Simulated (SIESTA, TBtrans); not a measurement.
# Transport through 7 layers of MgO(001) between ordered FeCo, Co at both faces (100) leads (relaxed at zero bias, lead layers held), part 5 of 5

A study of how the conductance of 7 layers of MgO(001) between ordered FeCo, Co at both faces (100) leads (relaxed at zero bias, lead layers held) changes with the level of theory. The current runs along the third cell vector; the first and last atoms are layers of the leads.

SIESTA 5.4.2 and TBtrans 5.4.2; PBE, numerical atomic orbitals (DZP), PseudoDojo norm-conserving files converted to PSML; other levels are named step by step (the session's first sound run).

So far, conductance (G₀): step 5 (T(E) at 0 V, case PBE, DZP, periodic) 8.9e-6.

### Step 7. T(E) at 0 V, case basis SZP

This step: PBE, numerical atomic orbitals (SZP), PseudoDojo norm-conserving files converted to PSML; Hamiltonian of the periodic cell between leads' self-energies (TBtrans 5.4.2).

TBT.fdf reads:

```
TS.Voltage 0 eV
TBT.HS DEV.TSHS
%block TBT.k
  18 0 0 0.0
  0 18 0 0.0
  0 0 1 0.0
%endblock TBT.k
%block TBT.Contour.line
  from -1.02 eV to 1.02 eV
  delta 0.04 eV
  method mid-rule
%endblock TBT.Contour.line
TBT.T.Bulk true
TBT.DOS.Gf true
TBT.T.Eig 0
TBT.Elecs.Eta 0.0001 eV
%include DEV.fdf
```

The run is started by

```
$ OMP_NUM_THREADS=1 mpirun -n 4 tbtrans TBT.fdf > szp.tbt0.out
```

What it wrote:

```text
[set-up: chosen lines alone; mixer, timer, moment and ruler lines and repeats of a warning are left out throughout]
                           *  WELCOME TO TBtrans  *
reinit: Reading from file TBT.fdf
reinit: System Label: DEV
tbt: Number of transport k-points = 164
tbt: Electronic temperature (reference)             =  300.0000 K
tbt: No applied bias
tbt:           >> Electrodes <<
tbt: >> Left
tbt:   Chemical shift                               =    0.000000 eV
tbt:   Electronic temperature                       =  300.000000 K
[...]
Left principal cell is perfect!
 Right principal cell is perfect!
Region (19): [A]-device
  [ 7 -- 25 ]
  [ 1 -- 6 ]
  [ 26 -- 31 ]
  [ 22 -- 25 ]
Region (4): [TRI] device region
tbt: [memory] sum of electrode and sparse: 7.778 MB
tbt: Estimated file size of DEV.TBT_UP.nc: 10.954 MB
[...]
Currents (ensure entire Fermi function window):
Left -> Right, V [V] / I [A]:  0.00000     V /  0.00000     A
Left -> Right, V [V] / P [W]:  0.00000     V /  0.00000     W
[...]
tbt: Estimated file size of DEV.TBT_DN.nc: 10.954 MB
[...]
Currents (ensure entire Fermi function window):
Left -> Right, V [V] / I [A]:  0.00000     V /  0.00000     A
Left -> Right, V [V] / P [W]:  0.00000     V /  0.00000     W
```

The job ended after 3 min (4 MPI ranks of Arm Neoverse V2, shared host; peak memory 0.28 GiB).

This step gave:

```yaml
transmission_of_spin_up: 4.96e-5
transmission_of_spin_down: 3.95e-8
open_channels_spin_up: 1.219
open_channels_spin_down: 0.6681
conductance: 2.48e-5 G₀
conductance_per_area: 2.35e10 S/m²
thermopower: -7.545 μV/K
```

Each spin. The transmission by energy, zero at the Fermi level:

```csv
energy (eV),up,down
-1.000,4.6e-6,2.8e-5
-0.880,2.1e-5,3.8e-6
-0.760,2.5e-5,3.9e-7
-0.720,2.9e-5,3.6e-7
-0.640,1.8e-5,2.0e-7
-0.520,2.2e-5,3.5e-8
-0.400,2.8e-5,5.7e-8
-0.280,3.4e-5,1.8e-8
-0.160,4.1e-5,2.4e-8
-0.040,4.8e-5,2.8e-8
0.000,5.0e-5,4.0e-8
0.040,5.2e-5,4.3e-8
0.160,5.7e-5,7.4e-8
0.280,6.2e-5,1.3e-7
0.400,6.8e-5,1.7e-7
0.520,7.3e-5,2.9e-7
0.640,8.0e-5,6.8e-7
0.760,8.8e-5,3.1e-7
0.880,9.8e-5,2.6e-6
1.000,1.1e-4,9.0e-7
```

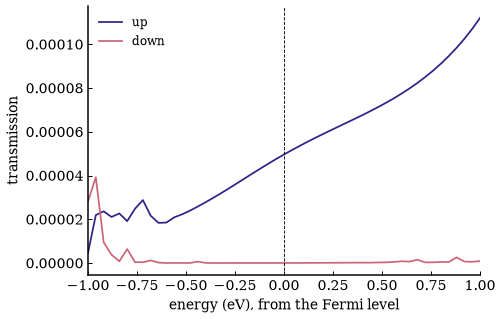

Transmission against energy.

The conductance is 2.5e-5 G0, 2.8 times that of the case PBE, DZP, periodic. The thermopower is negative, since T(E) rises through the Fermi level. Per area that is a resistance of 42.5 Ω µm².

### Step 8. The ladder of levels

This step: transmission of one junction over levels of basis, functional and code, with cost (SIESTA post-processed).

The levels are set side by side. They share one geometry, unless a row names other leads, so they differ by the settings that each row names.

Times from shared hosts. Ladder, by row:

```csv
level,program,"T at E_F, sum over listed spins",conductance (G0),r.m.s. of T(E) from the first row,"core-minutes, all zero-bias steps"
"PBE, DZP, periodic",TBtrans,1.80e-5,8.89e-6,0,90.19
basis SZP,TBtrans,4.97e-5,2.48e-5,3.90e-5,36.86
```

1e-10 stands for smaller values and for energies where a level's lead has no channel. The transmission by energy, zero at the Fermi level:

```csv
energy (eV),"PBE, DZP, periodic",basis SZP
-1.000,1.5e-6,3.3e-5
-0.880,4.3e-6,2.5e-5
-0.760,6.1e-6,2.5e-5
-0.640,7.2e-6,1.9e-5
-0.520,9.8e-6,2.2e-5
-0.400,1.0e-5,2.8e-5
-0.280,1.2e-5,3.4e-5
-0.160,1.4e-5,4.1e-5
-0.040,1.7e-5,4.8e-5
0.000,1.8e-5,5.0e-5
0.040,1.8e-5,5.2e-5
0.160,2.1e-5,5.7e-5
0.280,2.3e-5,6.3e-5
0.400,2.5e-5,6.8e-5
0.520,2.8e-5,7.4e-5
0.640,3.0e-5,8.0e-5
0.760,3.3e-5,8.8e-5
0.880,3.6e-5,1.0e-4
1.000,4.1e-5,1.1e-4
```

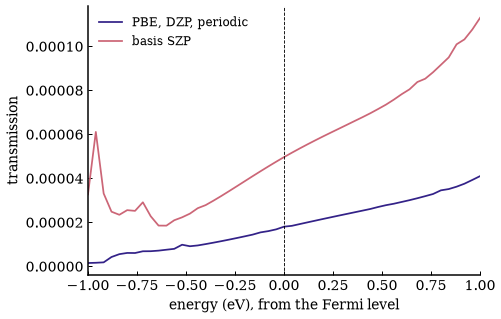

Transmission, plotted against energy.

### Step 9. Results

```json
{
  "conductance, PBE, DZP, periodic": "8.9e-6 G₀",
  "conductance, basis SZP": "2.5e-5 G₀",
  "largest force component left on a free atom in the relaxation shown, at its settings": "0.0781 eV/Å"
}
```

The conductance is 8.9e-6 G0 by PBE, DZP, periodic and spans 8.9e-6 (PBE, DZP, periodic) to 2.5e-5 G0 (basis SZP) over the 2 levels of the ladder counted here; side tests aren't counted. So the choice decides the result. In the case PBE, DZP, periodic the junction passes 9.3e-4 % of what the lead's channels allow, which is tunnelling. Its spin polarisation (up − down)/(up + down) at the Fermi level is 95 %, and it runs from 95 to 100 % within 0.08 eV. Among rungs that give a conductance the cost spans 37 to 90 core-minutes on shared hosts, where costs within about 30 % count as alike and the number of cycles enters too; no other level comes within 10 % of the conductance by PBE, DZP, periodic. The transverse mesh and the energy step were not refined, so the conductance is not shown to be converged. The barrier is strained to the lead's lattice, with one termination and registry; semilocal functionals give it too small a gap. Of the session's 8 records, 1 is not shown: repeated electrode runs and relaxations, cycles of the same form as earlier ones, some side tests of settings, or summaries that rest on unsound runs.

[Logs are printed without paths, hosts, clocks, repeated set-up lines and the standing remarks that a program may print on its own settings, such as how far it seeks lower states.]

[Hosts, paths, dates, database ids (printed as entryN), source tags and the programs' standing remarks are cut or masked in the printed files.]

[The hand estimate by Mott's formula is printed only where it lies within 25 % of the full integral.]
